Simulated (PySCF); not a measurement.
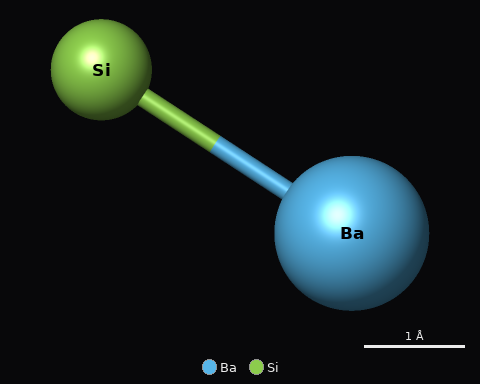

A diatomic species, drawn at its PBE/x2c-TZVPPall (UKS) bond length. State: neutral, triplet. Singly occupied orbitals: π↑↑. Program: PySCF 2.14.0; spin-free X2C-1e, Gaussian nucleus.

Give the equilibrium distance, the harmonic wavenumber and the dissociation energy to ground-configuration atoms with PBE/x2c-TZVPPall (UKS); TPSSh/x2c-TZVPPall (UKS); r2SCAN/x2c-TZVPPall (UKS).

The species is BaSi.

| level | r_e (Å) | ω_e (cm⁻¹) | D_e (eV) |
| --- | --- | --- | --- |
| PBE/x2c-TZVPPall (UKS) | 3.011 | 223 | 2.13 |
| TPSSh/x2c-TZVPPall (UKS) | 3.009 | 223 | 2.13 |
| r2SCAN/x2c-TZVPPall (UKS) | 3.036 | 216 | 2.31 |

The determinant isn't a pure spin state (⟨S²⟩ up to 2.72).
